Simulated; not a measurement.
# InH2+ (singlet): trial inputs and their diagnosis at distance In1–H2 = 1.315 Å

2 inputs are run for InH2+ (singlet) as typed; the log has to tell whether the result can be used and what must change.

Computed with an electronic-structure code, Gaussian basis. Level: the settings change from run to run.

### Step 1. The system

The geometry derives from a PBE0/def2-TZVP stationary point (not a proven minimum). One bond is set to the value named and the two fragments are kept rigid. No spin-orbit coupling is included. Elements past krypton take def2 core potentials.

3 atoms, charge 1, spin multiplicity 1.

Atoms are counted from 1 here; the program's logs count them from 0.

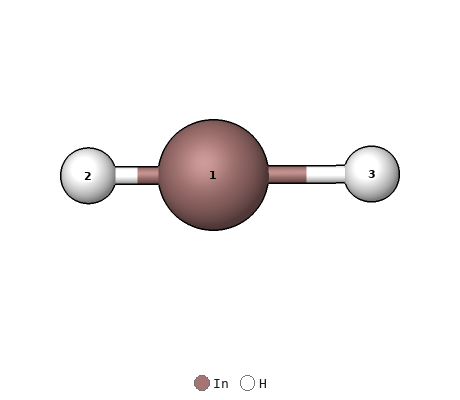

The geometry (indium brown, hydrogen white); atoms are numbered from 1 in the order of the file.

### Step 2. Try 1

in.yaml

```yaml
crystal:
  periodic: [false, false, false]
  atoms:
    - {symbol: In, position_ang: [0.000000, 0.000000, 0.116800]}
    - {symbol: H, position_ang: [0.000000, 0.000000, 1.431800]}
    - {symbol: H, position_ang: [0.000000, 0.000000, -1.548600]}
basis:
  gaussian: {orbitals: def2-TZVP}
total_charge: 1
correlation: {method: fic_mrcisd_q, electrons: valence, active_space: {window: {electrons: 2, orbitals: 2}, places: [1, 2]}}
```

On the command line:

```sh
dft run in.yaml --threads 1 --pin off --events-out ev --progress --plain --max-ram 2393MiB
```

The log of the run:

```text
Error: invalid value for `correlation.active_space`: name one of window, places and ras
```

It took 0.03 s on 1 thread of Arm Neoverse V2, shared host.

**Diagnosis.** The run was refused. The active space is defined twice. Cure: keep one definition.

### Step 3. Try 2

in.yaml

```yaml
crystal:
  periodic: [false, false, false]
  atoms:
    - {symbol: In, position_ang: [0.000000, 0.000000, 0.116800]}
    - {symbol: H, position_ang: [0.000000, 0.000000, 1.431800]}
    - {symbol: H, position_ang: [0.000000, 0.000000, -1.548600]}
basis:
  gaussian: {orbitals: def2-TZVPP}
total_charge: 1
magnetization: {spin_polarized: false}
hamiltonian: {xc: {name: r2SCAN}}
correlation: {method: ccsd(t), electrons: outside_noble_gas, diis_vectors: 4}
accuracy: high
```

The command is unchanged.

The log of the run:

```text
Error: YAML parse error: error: line 12 column 23: unknown variant `ccsd(t)`, expected one of mp2, rpa, ccsd, ccsd_t, bccd, bccd_t, ccsdt, ccsdt_q, ccsdt_q_b, ccsdtq, fci, sc_nevpt2, fic_nevpt4_sd, fic_mrcisd_q, fic_mrcisd_q_relaxed
  --> <input>:12:23
   |
10 | magnetization: {spin_polarized: false}
11 | hamiltonian: {xc: {name: r2SCAN}}
12 | correlation: {method: ccsd(t), electrons: outside_noble_gas, diis_vectors: 4}
   |                       ^ unknown variant `ccsd(t)`, expected one of mp2, rpa, ccsd, ccsd_t, bccd, bccd_t, ccsdt, ccsdt_q, ccsdt_q_b, ccsdtq, fci, sc_nevpt2, fic_nevpt4_sd, fic_mrcisd_q, fic_mrcisd_q_relaxed
13 | accuracy: high
   |
```

Wall time 0.03 s (1 thread of Arm Neoverse V2, shared host).

Diagnosis: The run was refused. The method's name isn't one that the program knows. To mend it, name one from the list in the message.

### Step 4. Summary

```csv
try,level,ended,cause,time
1,"MRCISD+Q(2,2)/def2-TZVP",refused,the active space is defined twice,0.03 s
2,'ccsd(t)'/def2-TZVPP,refused,the method's name isn't one that the program knows,0.03 s
```

2 refused.
